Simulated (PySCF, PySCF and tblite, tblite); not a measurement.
# nido-2-CB5H9 (Cl for H, site b on B) (CH8B5Cl): a path driven as a shift of bonds, and NMR exchange

How fast is a shift of bonds in nido-2-CB5H9 (Cl for H, site b on B) (CH8B5Cl), and when do the exchanging lines merge?

Computed with tblite 0.8.0 (tight binding) and PySCF 2.14.0 (DFT, with response routines of our own); each step states its level. Atoms count from 0 throughout.

### 1 The molecule as given

15 atoms, charge 0, multiplicity 1; geometry from: force field or distance geometry start.

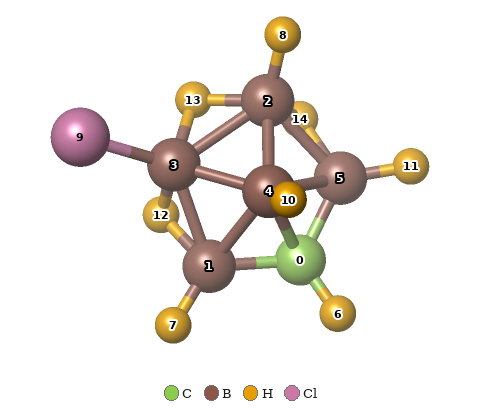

The starting geometry (carbon green, boron brown, hydrogen amber, chlorine pink), atoms numbered.

### 2 GFN2-xTB relaxation, start minimum

What the job is given:

```
{"job": {"xc": "GFN2-xTB", "basis": "xTB", "kind": "relax"}, "charge": 0, "multiplicity": 1}
C     -0.875000    -1.226400     0.090000
B     -1.223500     0.010300     0.895600
B      0.964100     0.443400    -0.919700
B     -0.011900     1.260900     0.468000
B      0.577400    -0.378200     0.604100
B      0.145600    -1.152400    -1.010100
H     -1.203100    -2.191100     0.446500
H     -1.861800     0.039000     1.881700
H      2.030800     0.693800    -1.325900
Cl     0.398200     2.727800     1.428100
H      1.307500    -0.840000     1.380900
H      0.591700    -2.069000    -1.584800
H     -1.308200     1.167900     0.243500
H      0.303700     1.564800    -0.817800
H      0.160300    -0.042800    -1.802100
```

Started as:

```bash
> OMP_NUM_THREADS=1 python ens_run.py task.json out
```

This one command runs the whole study; its stages follow in the order run.

What it wrote:

```text
step      E/eV     max force
  0    -459.67594    0.322
  1    -459.67971    0.122
  2    -459.68083    0.064
  3    -459.68139    0.051
  4    -459.68184    0.040
  5    -459.68202    0.029
  6    -459.68211    0.027
  7    -459.68217    0.021
  8    -459.68221    0.016
  9    -459.68223    0.010
 10    -459.68224    0.009
 11    -459.68225    0.008
 12    -459.68226    0.008
 13    -459.68226    0.005
 14    -459.68227    0.005
 15    -459.68227    0.005
 16    -459.68228    0.005
 17    -459.68228    0.005
 18    -459.68228    0.003
 19    -459.68228    0.003
```

The energy fell by 0.006 eV, and the atoms moved 0.01 Å (root mean square).

### 3 Relaxed scan, to the middle

What the job is given:

```
{"job": {"xc": "GFN2-xTB", "basis": "xTB", "coordinate": [["d", [13, 2], 1], ["d", [13, 4], -1]], "kind": "drive"}, "charge": 0, "multiplicity": 1}
C     -0.884254    -1.222118     0.090511
B     -1.218013     0.007398     0.905406
B      0.956157     0.447679    -0.921500
B     -0.010163     1.253522     0.478670
B      0.578379    -0.376439     0.597993
B      0.149202    -1.150083    -1.008889
H     -1.205056    -2.192051     0.449478
H     -1.868485     0.036177     1.876569
H      2.027713     0.695311    -1.325048
Cl     0.402210     2.730586     1.424252
H      1.310260    -0.839478     1.383226
H      0.593200    -2.065170    -1.588053
H     -1.301567     1.167152     0.233219
H      0.302760     1.566253    -0.815196
H      0.163253    -0.050760    -1.802560
```

What it wrote:

```text
point  coordinate     E/eV
  0     -0.977     -459.65662
  1     -0.791     -459.59996
  2     -0.644     -459.60548
  3     -0.495     -459.57471
  4     -0.341     -459.51892
  5     -0.153     -459.66581
  6      0.001     -459.68003
```

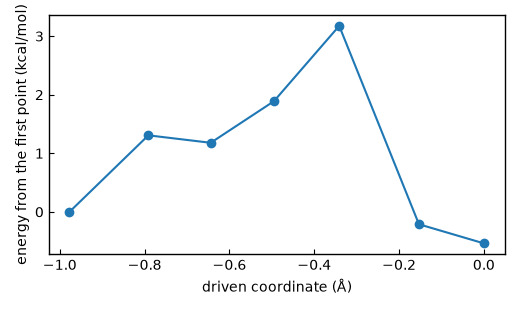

Energy along the scan.

### 4 Relaxed scan, from the middle, back

What the job is given:

```
{"job": {"xc": "GFN2-xTB", "basis": "xTB", "coordinate": [["d", [13, 2], 1], ["d", [13, 4], -1]], "kind": "drive"}, "charge": 0, "multiplicity": 1}
C     -0.636715    -1.038494     0.489662
B     -1.816586    -0.063293     0.530073
B      1.098433     0.061502    -1.306412
B      0.465509     1.470548     0.511329
B      0.789102    -0.186401     0.444374
B      0.173795    -1.274571    -0.806814
H     -0.710000    -1.853732     1.203942
H     -2.551750    -0.067770     1.444610
H      2.228217     0.274396    -1.530615
Cl     0.776165     2.158049     2.048804
H      1.652766    -0.628473     1.115416
H      0.151058    -2.244108    -1.450672
H     -2.028426     0.675318    -0.353901
H      0.037082     2.246553    -0.262287
H      0.370190     0.491155    -2.132188
```

What it wrote:

```text
point  coordinate     E/eV
  0     -0.131     -459.66934
  1     -0.267     -459.64454
  2     -0.402     -459.60636
  3     -0.539     -459.55635
  4     -0.702     -459.82593
  5     -0.841     -459.84311
  6     -0.976     -459.84320
  7     -1.111     -459.83097
```

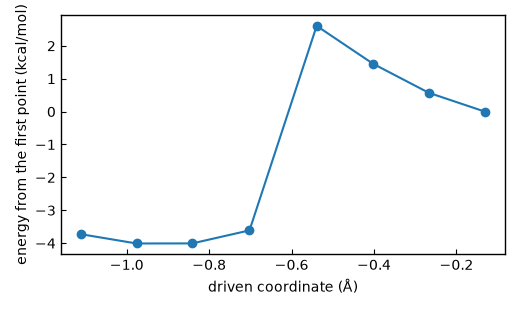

Energy along the scan.

### 5 Relaxed scan, from the middle, on

job is that of step 4.

What it wrote:

```text
point  coordinate     E/eV
  0      0.140     -459.68520
  1      0.273     -459.67379
  2      0.409     -459.65070
  3      0.545     -459.61513
  4      0.683     -459.57303
  5      0.830     -459.55152
  6      0.975     -459.64401
  7      1.114     -459.64334
```

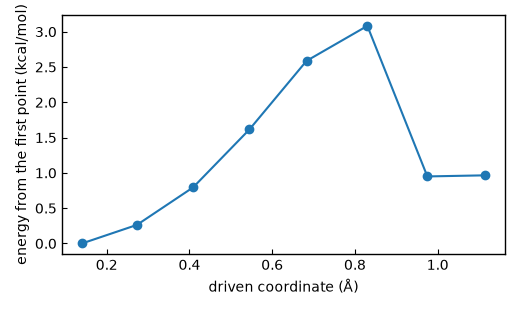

Energy along the scan.

### 6 Nudged elastic band, leg 1

What the job is given:

```
{"job": {"xc": "GFN2-xTB", "basis": "xTB", "kind": "neb"}, "charge": 0, "multiplicity": 1}
C     -0.720553    -1.212654     0.415108
B     -1.907714    -0.260371     0.571658
B      1.121011     0.373630    -0.650929
B      0.812302     1.903475    -0.040807
B      0.703023    -0.582693     0.668745
B      0.082410    -1.069356    -0.950064
H     -0.906245    -2.210516     0.802888
H     -2.923097    -0.661017     1.000911
H      2.082696     0.366662    -1.332098
Cl     1.832182     2.678364     1.085820
H      1.337333    -0.801900     1.621839
H      0.405700    -1.986586    -1.603207
H     -1.838680     0.867231     0.258333
H     -0.069906     2.580987    -0.434919
H     -0.018102     0.035714    -1.517888
```

What it wrote:

```text
image   E - E0 / eV
  0       0.0000
  1       0.0071
  2       0.0321
  3       0.1064
  4       0.2460
  5       0.1817
  6       0.1564
```

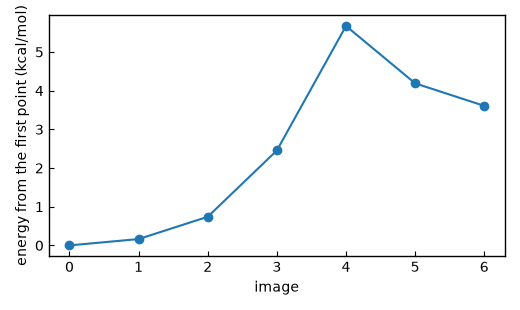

Energy along the band.

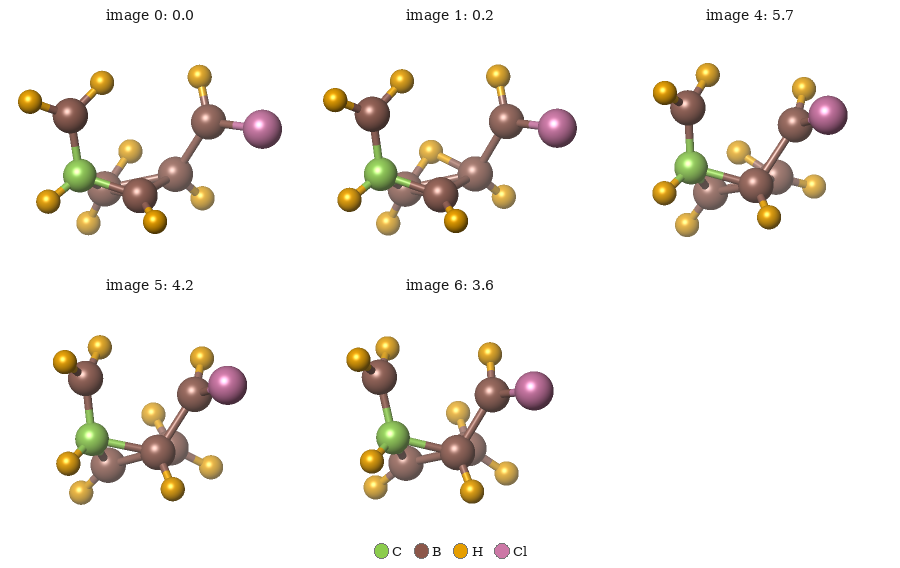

Images along the band, with energies in kcal/mol.

### 7 Saddle search, leg 1

What the job is given:

```
{"job": {"xc": "GFN2-xTB", "basis": "xTB", "kind": "saddle"}, "charge": 0, "multiplicity": 1}
C     -0.698851    -1.058762     0.354475
B     -1.771762    -0.004827     0.580599
B      1.158699     0.146102    -1.038861
B      0.527657     1.456278     0.333714
B      0.784779    -0.315900     0.508976
B      0.193663    -1.215392    -0.925350
H     -0.820529    -1.966321     0.942716
H     -2.527490    -0.095405     1.475205
H      2.076489     0.595311    -1.603492
Cl     0.838478     2.197069     1.848916
H      1.482258    -0.674284     1.379903
H      0.350250    -2.212902    -1.509676
H     -1.883280     0.922999    -0.134028
H      0.163589     2.249001    -0.462178
H      0.126051    -0.022969    -1.750920
```

What it wrote:

```text
step      E/eV     max force
  0    -459.59937   0.0569
  1    -459.60534   0.0847
  2    -459.60746   0.1438
  3    -459.61655   0.1369
  4    -459.62344   0.1352
  5    -459.62614   0.1912
  6    -459.63482   0.1095
  7    -459.64008   0.1415
  8    -459.64318   0.0914
  9    -459.64367   0.0370
 10    -459.64106   0.1720
 11    -459.64315   0.0162
 12    -459.64309   0.0079
 13    -459.64309   0.0033
lowest wavenumbers (cm-1): -45.9 105.8 139.4 162.6 199.3 256.4
```

Point group C1; 1 imaginary mode, 46i cm⁻¹, carried by B2, Cl9, B1, B4. It was not shown to link both ends.

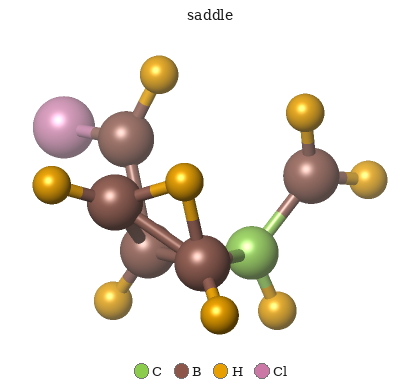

The saddle point.

### 8 Saddle search, leg 1

What the job is given:

```
{"job": {"xc": "GFN2-xTB", "basis": "xTB", "kind": "saddle"}, "charge": 0, "multiplicity": 1}
C     -0.680695    -1.114104     0.433620
B     -1.772550    -0.064018     0.584898
B      1.042195     0.188523    -1.097386
B      0.543303     1.462065     0.331305
B      0.769395    -0.319817     0.512076
B      0.196059    -1.281550    -0.831722
H     -0.809453    -1.995269     1.056351
H     -2.550436    -0.124834     1.461742
H      2.081306     0.547894    -1.504138
Cl     0.744106     2.196771     1.868433
H      1.567153    -0.671543     1.298100
H      0.274931    -2.213488    -1.521917
H     -1.871950     0.822042    -0.181948
H      0.308200     2.266350    -0.511486
H      0.158437     0.300978    -1.897928
```

What it wrote:

```text
step      E/eV     max force
  0    -459.55635   0.3849
  1    -459.58326   0.2230
  2    -459.59777   0.2668
  3    -459.61349   0.1633
  4    -459.62128   0.2231
  5    -459.62439   0.1619
  6    -459.63131   0.1022
  7    -459.63311   0.1054
  8    -459.63356   0.0385
  9    -459.63368   0.0414
 10    -459.63481   0.0790
 11    -459.63421   0.0090
 12    -459.63529   0.0196
 13    -459.63776   0.0279
 14    -459.64243   0.0384
 15    -459.65001   0.0467
 16    -459.65609   0.0417
 17    -459.66660   0.0591
 18    -459.67064   0.1178
 19    -459.66757   0.0455
 20    -459.66947   0.0489
 21    -459.67215   0.0437
 22    -459.67642   0.0699
 23    -459.67936   0.0570
 24    -459.67978   0.0179
 25    -459.67981   0.0222
 26    -459.67984   0.0000
lowest wavenumbers (cm-1): -96.9 98.5 129.6 180.1 208.9 224.8
```

Point group C1; 1 imaginary mode, 97i cm⁻¹, carried by C0, B4, B3, Cl9. It was not shown to link both ends.

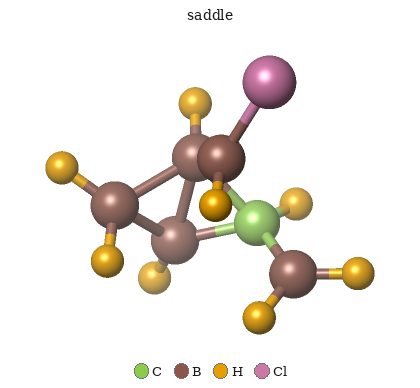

The saddle point.

### 9 Nudged elastic band, leg 2

What the job is given:

```
{"job": {"xc": "GFN2-xTB", "basis": "xTB", "kind": "neb"}, "charge": 0, "multiplicity": 1}
C     -0.626174    -0.979743     0.517768
B     -1.878515    -0.093266     0.462756
B      1.133275     0.075345    -1.287534
B      0.497592     1.458721     0.545146
B      0.824715    -0.187408     0.456561
B      0.166346    -1.236768    -0.795261
H     -0.687450    -1.770480     1.260515
H     -2.642583    -0.117537     1.352069
H      2.269122     0.241416    -1.523523
Cl     1.074174     2.224165     1.963641
H      1.684881    -0.663370     1.109895
H      0.068025    -2.188522    -1.457089
H     -2.121927     0.573513    -0.468576
H     -0.156740     2.165249    -0.127960
H      0.417308     0.551751    -2.097950
```

What it wrote:

```text
image   E - E0 / eV
  0       0.0000
  1       0.0365
  2       0.0900
  3       0.0661
  4       0.0342
  5       0.0130
  6      -0.0032
```

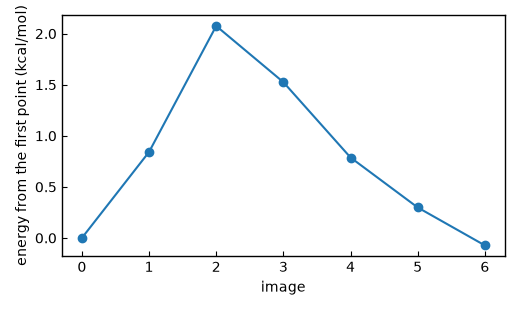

Energy along the band.

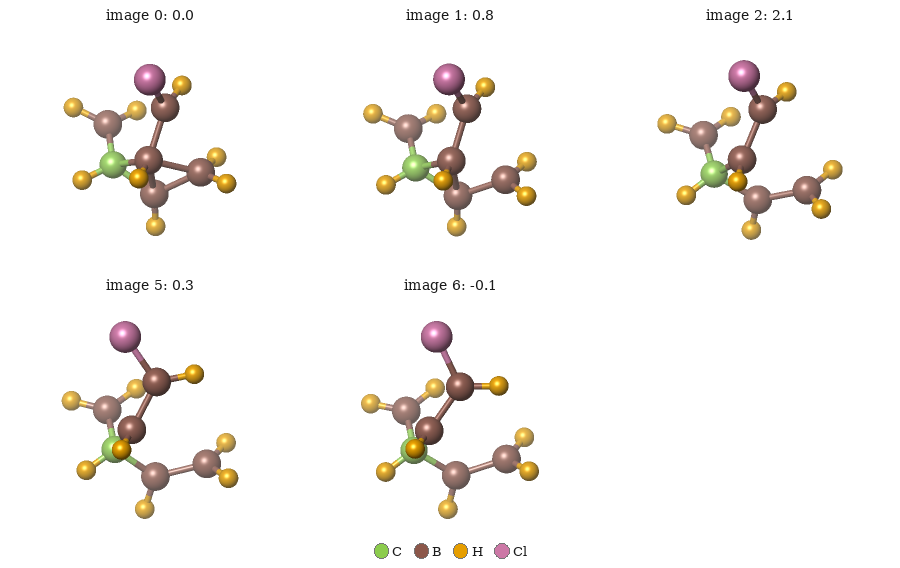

Images along the band, with energies in kcal/mol.

### 10 Saddle search, leg 2

What the job is given:

```
{"job": {"xc": "GFN2-xTB", "basis": "xTB", "kind": "saddle"}, "charge": 0, "multiplicity": 1}
C     -0.543576    -0.970237     0.526150
B     -1.884169    -0.205714     0.558857
B      1.139502    -0.124144    -1.659192
B      0.465402     1.631660     0.720393
B      0.700323    -0.008121     0.741410
B      0.092277    -1.128243    -0.923296
H     -0.553148    -1.891644     1.104464
H     -2.641363    -0.410552     1.429358
H      2.299289    -0.295843    -1.612020
Cl     0.811944     2.480619     2.170123
H      1.650886    -0.517111     1.214962
H     -0.203989    -2.140935    -1.437742
H     -2.166352     0.571315    -0.269622
H      0.023192     2.319454    -0.128439
H      0.809783     0.689494    -2.435406
```

What it wrote:

```text
step      E/eV     max force
  0    -459.59895   0.0532
  1    -459.61185   0.0473
  2    -459.62218   0.1255
  3    -459.61607   0.0335
  4    -459.62115   0.0482
  5    -459.62469   0.0634
  6    -459.62796   0.0377
  7    -459.62989   0.0683
  8    -459.63025   0.0054
  9    -459.63037   0.0204
 10    -459.63024   0.0342
 11    -459.63033   0.0030
lowest wavenumbers (cm-1): -133.7 60.1 109.5 132.6 160.8 213.5
```

Point group C1; 1 imaginary mode, 134i cm⁻¹, carried by B2, B4, Cl9, B5. Steps downhill from it reached both ends.

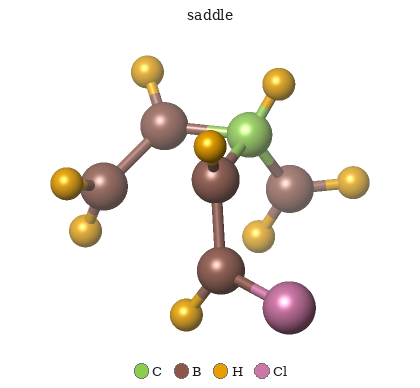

The saddle point.

### 11 DFT refinement, start: B3LYP-D3(BJ)/def2-SVP

What the job is given:

```
{"job": {"xc": "B3LYP", "basis": "def2-SVP", "kind": "refine"}, "charge": 0, "multiplicity": 1}
C     -0.720553    -1.212654     0.415108
B     -1.907714    -0.260371     0.571658
B      1.121011     0.373630    -0.650929
B      0.812302     1.903475    -0.040807
B      0.703023    -0.582693     0.668745
B      0.082410    -1.069356    -0.950064
H     -0.906245    -2.210516     0.802888
H     -2.923097    -0.661017     1.000911
H      2.082696     0.366662    -1.332098
Cl     1.832182     2.678364     1.085820
H      1.337333    -0.801900     1.621839
H      0.405700    -1.986586    -1.603207
H     -1.838680     0.867231     0.258333
H     -0.069906     2.580987    -0.434919
H     -0.018102     0.035714    -1.517888
```

What it wrote:

```text
step      E/eV     max force
  0    -17065.05856   1.3770
  1    -17065.27537   0.7531
  2    -17065.34263   0.3232
  3    -17065.36088   0.1996
  4    -17065.37281   0.1773
  5    -17065.37763   0.1309
  6    -17065.38166   0.1206
  7    -17065.38303   0.0758
  8    -17065.38374   0.0929
  9    -17065.38408   0.0455
 10    -17065.38420   0.0344
 11    -17065.38436   0.0163
 12    -17065.38442   0.0170
 13    -17065.38453   0.0184
 14    -17065.38475   0.0607
 15    -17065.38489   0.0185
 16    -17065.38509   0.0282
 17    -17065.38516   0.0798
 18    -17065.38544   0.0290
 19    -17065.38553   0.0305
 20    -17065.38564   0.0248
 21    -17065.38570   0.0295
 22    -17065.38577   0.0122
```

It took 4.2 min on 1 thread of Arm Neoverse V2, shared host; peak memory 0.59 GiB.

The energy fell by 0.327 eV, and the atoms moved 0.27 Å (root mean square).

**DFT refinement, saddle of leg 1: B3LYP-D3(BJ)/def2-SVP**

What the job is given:

```
{"job": {"xc": "B3LYP", "basis": "def2-SVP", "kind": "refine"}, "charge": 0, "multiplicity": 1}
C     -0.646931    -0.918136     0.463094
B     -1.912020    -0.056939     0.407540
B      1.189826     0.200152    -0.993731
B      0.643158     1.424087     0.398514
B      0.870780    -0.341107     0.544661
B      0.197296    -1.136798    -0.885036
H     -0.763195    -1.773121     1.127873
H     -2.769541    -0.223543     1.192718
H      2.067131     0.634934    -1.631321
Cl     1.441290     2.212857     1.693497
H      1.602714    -0.744852     1.366879
H      0.234844    -2.145771    -1.469652
H     -2.099614     0.737176    -0.436875
H     -0.146885     2.118848    -0.128145
H      0.091147     0.012213    -1.650015
```

What it wrote:

```text
step      E/eV     max force
  0    -17065.13207   1.3381
  1    -17065.28082   0.6154
  2    -17065.33325   0.3398
  3    -17065.33667   0.1565
  4    -17065.33789   0.3108
  5    -17065.34020   0.1400
  6    -17065.33558   0.1211
  7    -17065.32958   0.1754
  8    -17065.32680   0.1485
  9    -17065.32869   0.2416
 10    -17065.35213   0.2888
 11    -17065.37245   0.1972
 12    -17065.38322   0.3586
 13    -17065.37650   0.1025
 14    -17065.37821   0.2154
 15    -17065.37842   0.0894
 16    -17065.38228   0.1168
 17    -17065.38256   0.0778
 18    -17065.38084   0.0973
 19    -17065.37995   0.0794
 20    -17065.37883   0.1205
 21    -17065.37288   0.2608
 22    -17065.38009   0.0831
 23    -17065.38266   0.0422
 24    -17065.38655   0.0664
```

Run time: 4.9 min. Hardware: 1 thread of Arm Neoverse V2, shared host; peak memory 0.64 GiB.

Diagnosis: The run ended before it met its thresholds. Numbers from the part that failed are no properties of the molecule.

### 12 Shieldings, start: PBE0/pcSseg-1 in water

What the job is given:

```
{"job": {"kind": "nmr", "xc": "PBE0", "basis": "pcSseg-1", "solvent": "water", "pop": false}, "charge": 0, "multiplicity": 1}
C     -0.720553    -1.212654     0.415108
B     -1.907714    -0.260371     0.571658
B      1.121011     0.373630    -0.650929
B      0.812302     1.903475    -0.040807
B      0.703023    -0.582693     0.668745
B      0.082410    -1.069356    -0.950064
H     -0.906245    -2.210516     0.802888
H     -2.923097    -0.661017     1.000911
H      2.082696     0.366662    -1.332098
Cl     1.832182     2.678364     1.085820
H      1.337333    -0.801900     1.621839
H      0.405700    -1.986586    -1.603207
H     -1.838680     0.867231     0.258333
H     -0.069906     2.580987    -0.434919
H     -0.018102     0.035714    -1.517888
```

What it wrote:

```text
coarse grid: 13104 points
cycle   1  E = -626.8436683170  dE =  8.162e-01  |g| = 3.588e-01  |ddm| = 3.443e+00
cycle   2  E = -626.8392469048  dE =  4.421e-03  |g| = 3.978e-01  |ddm| = 7.090e-01
cycle   3  E = -626.8825004405  dE = -4.325e-02  |g| = 6.104e-02  |ddm| = 3.948e-01
cycle   4  E = -626.8834513571  dE = -9.509e-04  |g| = 2.344e-02  |ddm| = 8.210e-02
cycle   5  E = -626.8836221496  dE = -1.708e-04  |g| = 4.339e-03  |ddm| = 2.676e-02
cycle   6  E = -626.8836273672  dE = -5.218e-06  |g| = 1.665e-03  |ddm| = 6.411e-03
final grid: 121976 points
cycle   7  E = -626.9151822356  dE = -5.642e-05  |g| = 7.708e-03  |ddm| = 3.801e-02
cycle   8  E = -626.9151777075  dE =  4.528e-06  |g| = 8.847e-03  |ddm| = 1.645e-02
cycle   9  E = -626.9152000207  dE = -2.231e-05  |g| = 8.649e-04  |ddm| = 8.770e-03
cycle  10  E = -626.9152001861  dE = -1.655e-07  |g| = 2.386e-04  |ddm| = 9.853e-04
cycle  11  E = -626.9152002013  dE = -1.512e-08  |g| = 8.213e-05  |ddm| = 3.133e-04
cycle  12  E = -626.9152002032  dE = -1.977e-09  |g| = 2.191e-05  |ddm| = 1.095e-04
cycle  13  E = -626.9152002034  dE = -1.453e-10  |g| = 2.591e-06  |ddm| = 2.736e-05
converged SCF energy = -626.9152002034

GIAO shielding tensors (ppm)
atom      isotropic    diamagn.    paramagn.     s11        s22        s33       span
  0 C       80.570     260.881    -180.312     -7.216    110.699    138.226    145.442
  1 B       41.446     194.065    -152.619    -14.786     -2.755    141.878    156.665
  2 B       66.948     199.965    -133.017     23.588     71.347    105.909     82.321
  3 B       18.110     193.845    -175.735    -62.035      6.423    109.941    171.976
  4 B       24.540     200.398    -175.858    -82.576      3.396    152.799    235.375
  5 B       74.100     198.025    -123.926     40.758     59.983    121.558     80.801
  6 H       25.833      31.308      -5.475     24.504     25.089     27.906      3.402
  7 H       24.941      29.949      -5.008     20.609     26.783     27.431      6.822
  8 H       25.088      28.182      -3.094     21.845     24.638     28.780      6.934
  9 Cl     598.624    1148.354    -549.730    271.867    418.186   1105.821    833.953
 10 H       22.801      30.222      -7.420     14.857     25.156     28.391     13.534
 11 H       27.070      29.854      -2.784     25.485     26.938     28.785      3.300
 12 H       25.698      31.590      -5.892     20.290     27.663     29.139      8.849
 13 H       23.534      28.872      -5.339     19.916     23.739     26.946      7.030
 14 H       30.245      32.322      -2.077     25.628     30.901     34.206      8.578
```

Wall time 18 s (1 thread of Arm Neoverse V2, shared host); peak memory 0.85 GiB.

This run: HOMO -7.97 eV, LUMO -2.76 eV; dipole 1.03 D.

[end of part 1 of 2]
